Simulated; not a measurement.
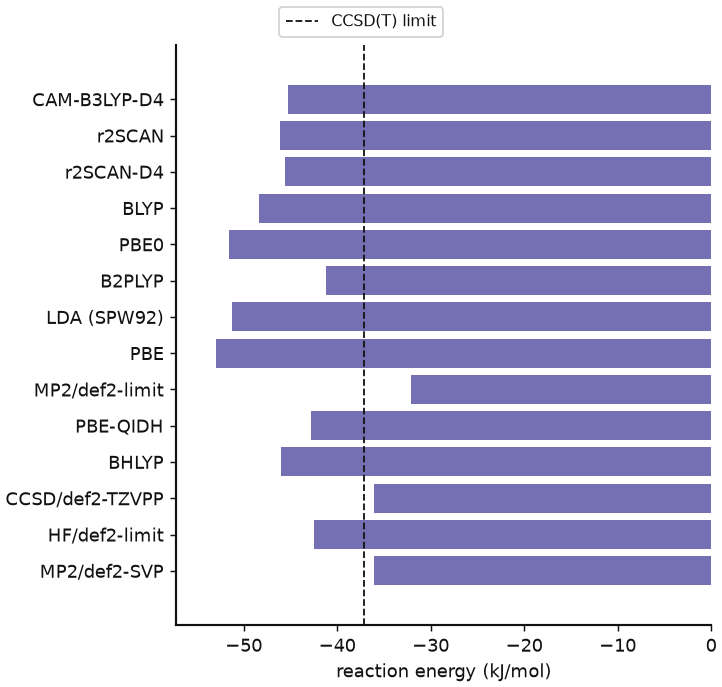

Electronic reaction energy of CH₇BFNSn (FBN[CH2][SnH3]) + SiHF₃ (F[SiH](F)F) → SnSiH₃F₃ (F[Si](F)(F)[SnH3]) + CH₅BFN (CNBF) (SMILES in brackets) at several levels (functionals in def2-TZVPP unless a basis is named), isolated molecules at PBE0-D4 triple-zeta geometries, minima by their frequencies, no zero-point or thermal terms. The line is frozen-core CCSD(T) at the basis limit (MP2 extrapolated from triple and quadruple zeta, plus CCSD(T) less MP2 in a smaller set). B2PLYP and PBE-QIDH hold a correlation term that converges slowly with the basis, so part of the distance to the limit is basis error. No dispersion term is added to r2SCAN, BLYP, PBE0, B2PLYP, PBE, PBE-QIDH and BHLYP. The distance of CCSD/def2-TZVPP and MP2/def2-SVP to the limit includes basis error. Core potentials past Kr.

> What range do the values span, the line included?

From −53.0 kJ/mol (PBE) to −32.1 kJ/mol (MP2/def2-limit).

> Which level comes closest to the line (CCSD(T) limit), and which misses most?

Closest CCSD/def2-TZVPP (−36.0 kJ/mol) and MP2/def2-SVP (−36.0 kJ/mol), against −37.1 kJ/mol; farthest PBE (−53.0 kJ/mol).

Note: outer-core shells are correlated without core-valence functions, which makes the correlated values less sure; spin-orbit coupling is left out, and with Sn it can shift these values; one conformer of each flexible molecule.
